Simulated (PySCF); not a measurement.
# CH₅NSi (SMILES [H]/N=C/[SiH3]): what the fields show

```yaml
atoms:
  - { symbol: N, position_ang: [1.5799, -0.4422, -0.5575] }
  - { symbol: C, position_ang: [0.7512, 0.0709, 0.2613] }
  - { symbol: Si, position_ang: [-1.1045, 0.0427, -0.1303] }
  - { symbol: H, position_ang: [2.5416, -0.3558, -0.2050] }
  - { symbol: H, position_ang: [1.0716, 0.5405, 1.2175] }
  - { symbol: H, position_ang: [-1.8079, -0.8059, 0.8815] }
  - { symbol: H, position_ang: [-1.6509, 1.4312, -0.0187] }
  - { symbol: H, position_ang: [-1.3273, -0.4952, -1.5008] }
```

Geometry: PBE0-D3(BJ)/def2-SVP.

Level of theory: PySCF 2.14.0, PBE0/pcSseg-1, SCF density, gas phase, non-relativistic.

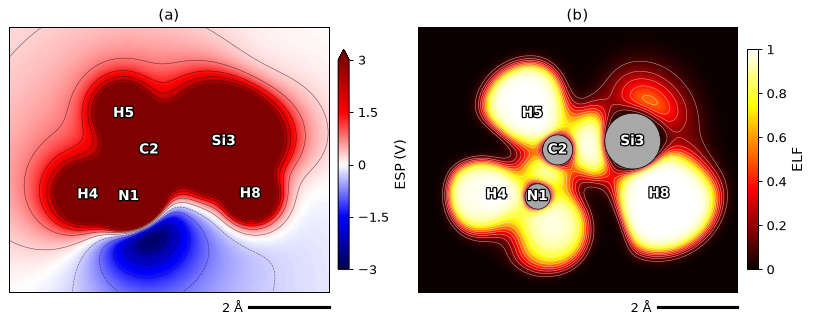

Figure 1. (a) molecular electrostatic potential; (b) electron localisation function on the plane of atoms C2, N1 and H4. Grey discs cover the atomic cores in the ELF map.

Interpret the plot.

- The plane passes through N, C, Si and H nuclei.
- C–N (1.27 Å): the ELF peaks at about 0.90 between the atoms: localised, covalent bonding.
- C–Si (1.90 Å): the ELF peaks at about 1 between the atoms, as expected for a covalent bond.
- N–H (1.03 Å): the ELF climbs to about 1 towards the hydrogen, as it does in any bond to H: an ordinary covalent bond to hydrogen.
- C–H (1.11 Å): the ELF climbs to about 1 towards the hydrogen; an ordinary covalent bond to hydrogen.
- Si–H (1.49 Å): the ELF climbs to about 1 towards the hydrogen.
- The ELF also peaks beside N1, away from the bonds: lone-pair regions.
- In this plane, outside the dense part of the molecule, the potential is most negative (−2.8 V) near N1.

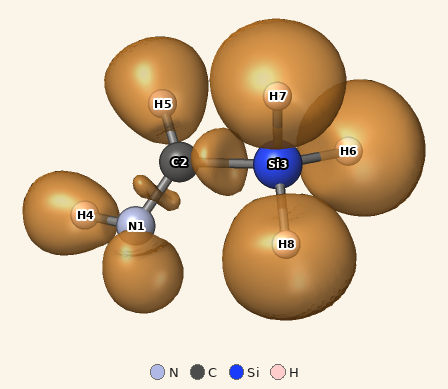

Figure 2. Isosurface of the ELF at 0.85 (orange), seen at a tilt. Core shells and regions of very low density are left out.

What do the ELF domains correspond to?

The surface consists of one region between bonded C–N atoms (shared pairs), one region between bonded C–Si atoms (shared pairs), five regions around hydrogen nuclei and one lobe on N, pointing away from the bonds (lone pairs).

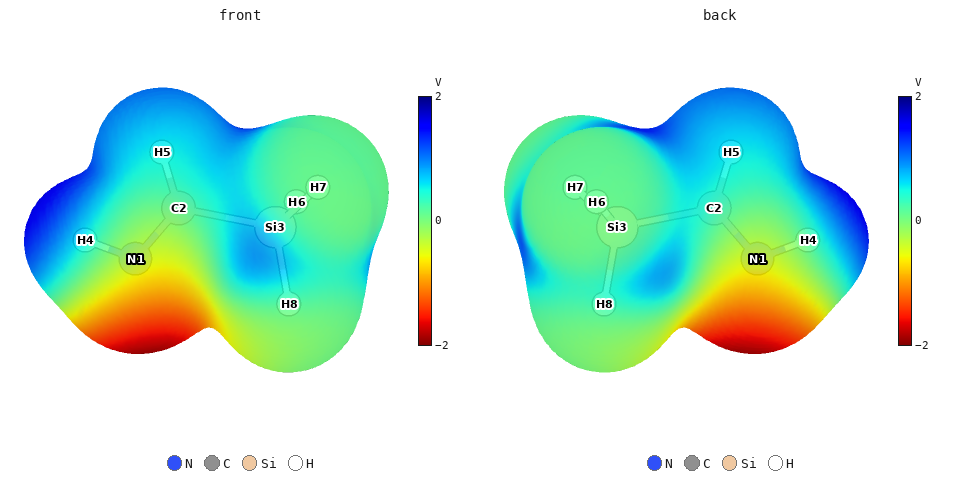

Figure 3. The molecular electrostatic potential painted on the density surface at 0.002 e/bohr³, seen from the front and from behind; the colour scale runs from red (negative) to blue (positive).

Which sites attract a positive test charge, and which a negative one?

A positive charge is drawn to the negative regions and a negative charge to the positive ones. The most negative region (about −1.9 V, or −44 kcal/mol for a unit charge) lies over N1, the most positive (about +1.6 V, or +37 kcal/mol for a unit charge) over H4. N1 is a likely acceptor of a hydrogen bond.

How polar is the molecule by this calculation?

Its dipole moment is 1.84 D.

Cost: the PBE0/pcSseg-1 NMR shielding run behind this (8 atoms in its input) took 11 s (wall time) on one thread of Arm Neoverse N1, with a peak memory of 0.39 GiB. The host was shared with other jobs.
